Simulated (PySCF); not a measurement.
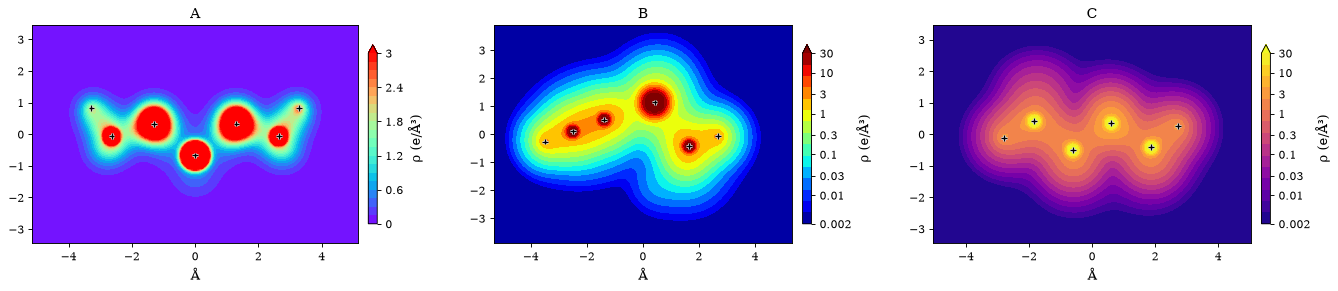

The total electron density of 3 systems, each on a plane through atoms (crosses mark nuclei in the plane).

Method: PySCF 2.14.0, CAM-B3LYP/def2-SVPD, SCF density, gas phase.

System 1: C3H8F2N (SMILES C[NH2+]CC(F)F) (charge +1), the plane of atoms N2, C3 and C4. Geometry: GFN2-xTB.

```yaml
atoms:
  - { symbol: C, position_ang: [-1.9033, -0.0335, -0.0484] }
  - { symbol: N, position_ang: [-0.4904, -0.1924, -0.4446] }
  - { symbol: C, position_ang: [0.4774, 0.2533, 0.5873] }
  - { symbol: C, position_ang: [1.8952, 0.0343, 0.0442] }
  - { symbol: F, position_ang: [2.0325, -1.2733, -0.2621] }
  - { symbol: F, position_ang: [2.0133, 0.7141, -1.1162] }
  - { symbol: H, position_ang: [-2.1080, -0.6154, 0.8484] }
  - { symbol: H, position_ang: [-2.5589, -0.3774, -0.8462] }
  - { symbol: H, position_ang: [-2.1191, 1.0138, 0.1552] }
  - { symbol: H, position_ang: [-0.3096, 0.3394, -1.3104] }
  - { symbol: H, position_ang: [-0.2986, -1.1828, -0.6625] }
  - { symbol: H, position_ang: [0.3422, -0.3307, 1.5006] }
  - { symbol: H, position_ang: [0.3276, 1.3135, 0.8037] }
  - { symbol: H, position_ang: [2.6992, 0.3365, 0.7287] }
```

System 2: C2H8O2Si (Si(OMe)2H2), the plane of atoms Si1, O2 and C3. Geometry: PBE0-D3(BJ)/def2-SVP.

```xyz
13

Si   -0.2803    0.0309   -0.1989
O    -0.2152    0.0366    1.4495
C    -1.3212    0.0169    2.3027
H    -1.9545    0.9157    2.1869
H    -0.9644   -0.0095    3.3436
H    -1.9582   -0.8729    2.1426
O     1.2964   -0.0237   -0.6800
C     1.7448   -0.0556   -2.0023
H     1.3735   -0.9422   -2.5494
H     2.8443   -0.0982   -2.0012
H     1.4426    0.8451   -2.5687
H    -0.9465    1.2720   -0.7089
H    -1.0309   -1.1673   -0.6937
```

System 3: C5H8Ge (SMILES C#[C][GeH2][CH2]C=C), the plane of atoms C2, Ge3 and C4. Geometry: GFN2-xTB.

```xyz
14

C     2.9572   -1.0044    0.2734
C     2.2028   -0.2069   -0.2185
Ge    0.9740    1.0462   -0.9431
C    -0.5286    1.3222    0.3291
C    -1.2033    0.0327    0.6310
C    -2.4165   -0.2911    0.2206
H     3.6244   -1.7023    0.6941
H     0.5033    0.4961   -2.2588
H     1.7336    2.3208   -1.1999
H    -1.2338    2.0365   -0.0974
H    -0.1153    1.7533    1.2442
H    -0.6175   -0.6710    1.2101
H    -2.8621   -1.2438    0.4509
H    -3.0190    0.3912   -0.3579
```

Match each panel to its system.

Panel A is system 2, C2H8O2Si: the plane holds Si, O, C and H. C–O (1.40 Å): the density is about 2.1 e/Å³ at the midpoint, with its minimum of 1.7 e/Å³ about 0.5 Å from C. Panel B is system 3, C5H8Ge: the plane holds C, Ge and H. C–C (1.20 Å): the density is about 2.7 e/Å³ at the midpoint. Panel C is system 1, C3H8F2N: the plane holds C, N and H. C–N (1.48 Å): ρ at the midpoint is about 1.8 e/Å³, with its minimum of 1.6 e/Å³ about 0.5 Å from C.

Run times: 3 timed runs behind this (TDDFT CAM-B3LYP/def2-SVPD; inputs of 13 to 14 atoms) took 27 to 52 s of wall time each, on one thread of Arm Neoverse V1. The hosts were shared with other jobs, which can slow a run.
